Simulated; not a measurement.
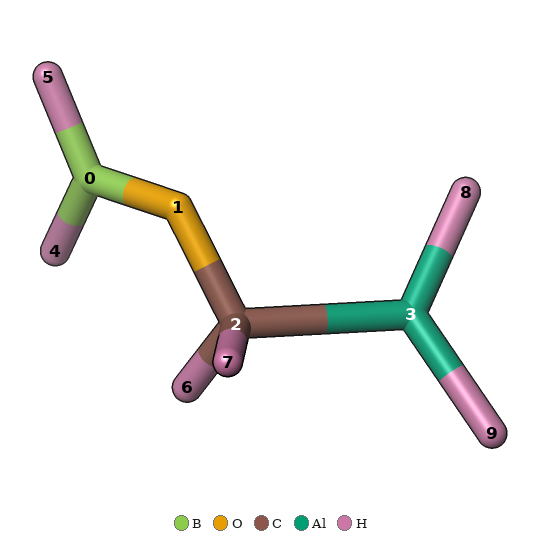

Starting geometry of the run. Atoms are numbered from 0, in the order of the input.

Input:

```yaml
crystal:
  periodic: [false, false, false]
  atoms:
    - {symbol: B, position_ang: [-0.976531, 1.676696, -0.316017]}
    - {symbol: O, position_ang: [-0.052459, 1.017821, 0.391012]}
    - {symbol: C, position_ang: [-0.118214, -0.390188, 0.627566]}
    - {symbol: Al, position_ang: [1.340124, -1.385104, -0.266457]}
    - {symbol: H, position_ang: [-1.922520, 1.087330, -0.773985]}
    - {symbol: H, position_ang: [-0.810597, 2.852620, -0.465047]}
    - {symbol: H, position_ang: [-1.099584, -0.780428, 0.319118]}
    - {symbol: H, position_ang: [-0.065654, -0.545122, 1.712335]}
    - {symbol: H, position_ang: [2.260403, -0.668891, -1.338535]}
    - {symbol: H, position_ang: [1.528132, -2.915934, 0.113010]}
basis:
  gaussian: {orbitals: def2-SVP}
hamiltonian: {xc: {name: BLYP}, dispersion: d3bjatm}
md: {timestep: 2 fs, n_steps: 30, ensemble: nve, temperature: 1000, initial_velocities: maxwell_boltzmann, seed: 491}
```

Command:

```sh
dft run in.yaml --threads 2 --pin off --events-out ev --progress --plain --max-ram 4352MiB
```

Output (its end):

```
mean field -10447.57485526 eV, -383.9412943104 hartree, gradient 1.1e-5 eV, S^2 0.000000; 1 other end points of the search recorded, 0 dependent functions left out
the calculation of the forces begins
reference -10447.57524196 eV, -383.9413085212 hartree; 19, 19 occupied and 71, 71 virtual orbitals, 996 factors
md step    30: t =    60.00 fs  T =   374.6 K  F+E_penalty+E_count = -10447.90649190 eV  E_kin = 0.387347 eV  conserved = -10447.51914497 eV  (27 SCF iters, 5 dispersion substeps)
Total energy: -10447.90687860 eV, -383.9534959428 hartree
Atom 0 at    -1.019784     1.746907    -0.372072 Å, force    -0.281914     0.085410    -0.023059 eV/Å
Atom 1 at    -0.181956     1.092833     0.491128 Å, force     0.870004    -0.255480    -0.641065 eV/Å
Atom 2 at    -0.040550    -0.382445     0.619838 Å, force    -1.189988     0.452620     0.605707 eV/Å
Atom 3 at     1.408429    -1.445119    -0.279120 Å, force     0.338401     0.350860    -0.566531 eV/Å
Atom 4 at    -2.116714     1.205232    -0.585397 Å, force     0.320474     0.104838    -0.276921 eV/Å
Atom 5 at    -0.747093     2.880348    -0.952683 Å, force    -0.058720    -1.233672     1.084455 eV/Å
Atom 6 at    -0.963749    -0.854619     0.102676 Å, force     0.675576     0.243004     0.685503 eV/Å
Atom 7 at    -0.082417    -0.702379     1.756037 Å, force    -0.069747     0.623706    -1.627320 eV/Å
Atom 8 at     2.709685    -1.001252    -1.330903 Å, force    -1.008824    -0.319937     0.889682 eV/Å
Atom 9 at     0.855956    -2.927123     0.020322 Å, force     0.404739    -0.051350    -0.130452 eV/Å
Dipole moment:     0.188019    -0.362386     0.100924 e Å
```

The calculation finished and met its thresholds.

The run behind this (10 atoms in its input) took 46 s (wall time) on 2 threads of Intel Xeon Platinum 8259CL. The host was shared, so the time is rough. The program was a development build.
